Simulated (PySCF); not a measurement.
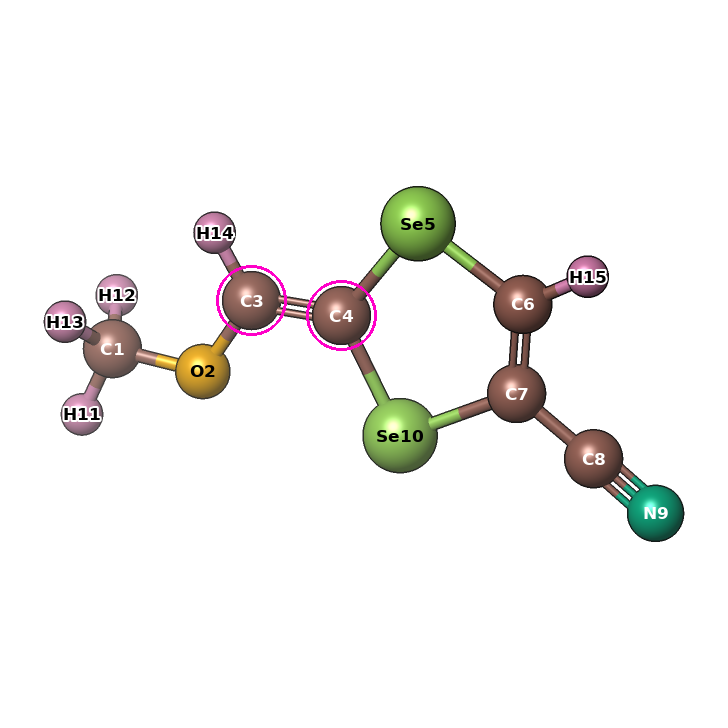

Atoms fade into the background with distance from the viewer. Circles mark the stereogenic atoms. The computed structure is the end point of a PBE0-D3(BJ)/def2-SVP optimisation. No frequency run is at hand to confirm it as a minimum.

What are the Cahn–Ingold–Prelog descriptors?

C3=C4: Z.

Give a SMILES with the stereochemistry.

CO/C=C1/[Se]C=C(C#N)[Se]1

The PBE0-D3(BJ)/def2-SVP geometry optimisation behind this (15 atoms in its input) took 2.8 min on one thread (processor not recorded).
